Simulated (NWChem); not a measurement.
**Single-point calculation of GaNH₂ClF**

System: GaNH₂ClF, multiplicity 3.
Method: MP2/6-31G*, UHF (NWChem 7.3.0).

The geometry is that of the parent species in another charge or spin state. The geometry comes from this level: PBE0-D4/def2-TZVP.

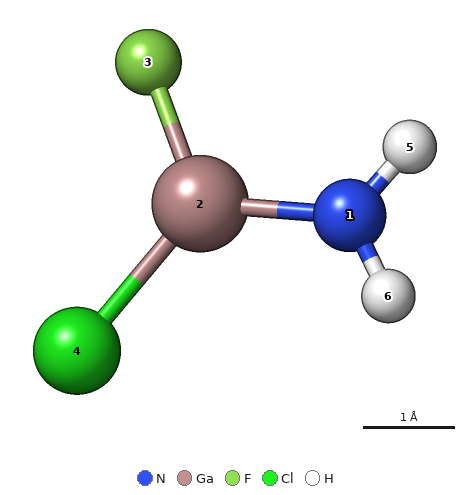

*The input geometry (ball-and-stick view, seen at a tilt; atoms are numbered from 1 in the order of the input). Sticks mark near contacts.*

Bond lengths as drawn: Cl–Ga 2.12 Å, F–Ga 1.74 Å, Ga–N 1.79 Å and H–N 1.00 to 1.01 Å.

## Input file
```python
from ase import Atoms
from ase.calculators.nwchem import NWChem

molecule = Atoms('NGaFClHH', positions=[
    [-0.193400, 1.027000, -0.045900],
    [0.233000, -0.711000, 0.012900],
    [1.569300, -1.221300, 1.009300],
    [-0.740100, -2.208600, -1.123700],
    [0.201900, 1.691500, 0.596800],
    [-1.028600, 1.358600, -0.495600],
])

calc = NWChem(
    label='clfgah2n',
    theory='mp2',
    memory='2200 mb',
    basis='6-31G*',
    basispar='spherical bse',
    scf={'nopen': '2', 'uhf': None, 'thresh': '1e-08', 'maxiter': '80'},
    mp2={'freeze': 'core 16', 'tight': None},
    task='energy',
)
molecule.calc = calc

print("Total energy (eV):", round(molecule.get_potential_energy(), 6))
```

## File clfgah2n.nwi
```
title "clfgah2n"

permanent_dir clfgah2n

scratch_dir clfgah2n

start clfgah2n

geometry units angstrom nocenter noautosym noautoz
  N  -1.9339999999999999e-01 1.0269999999999999e+00 -4.5900000000000003e-02
  Ga 2.3300000000000001e-01 -7.1099999999999997e-01 1.2900000000000000e-02
  F  1.5692999999999999e+00 -1.2213000000000001e+00 1.0093000000000001e+00
  Cl -7.4009999999999998e-01 -2.2086000000000001e+00 -1.1236999999999999e+00
  H  2.0190000000000000e-01 1.6915000000000000e+00 5.9680000000000000e-01
  H  -1.0286000000000000e+00 1.3586000000000000e+00 -4.9559999999999998e-01
end

memory 2200 mb

basis spherical bse noprint
   * library 6-31G*
end

scf
  nopen 2
  uhf
  thresh 1e-08
  maxiter 80
end
mp2
  freeze core 16
  tight
end

task mp2 energy
```

Hardware: 1 thread of Intel Xeon (Granite Rapids), 32 GiB of memory available, shared host.

Command:
```bash
export ASE_NWCHEM_COMMAND="nwchem PREFIX.nwi > PREFIX.nwo"
python run.py
```

## The program's output
```
Total energy (eV): -69065.492212
```

## Key numbers

- outcome: converged
- total energy: −2538.110045 hartree
- SCF energy: −2537.439369 hartree
- correlation energy: −0.670676 hartree
- basis functions: 82
- ⟨S²⟩: 2.012
- wall time: 61 s
- peak memory: 0.2 GiB
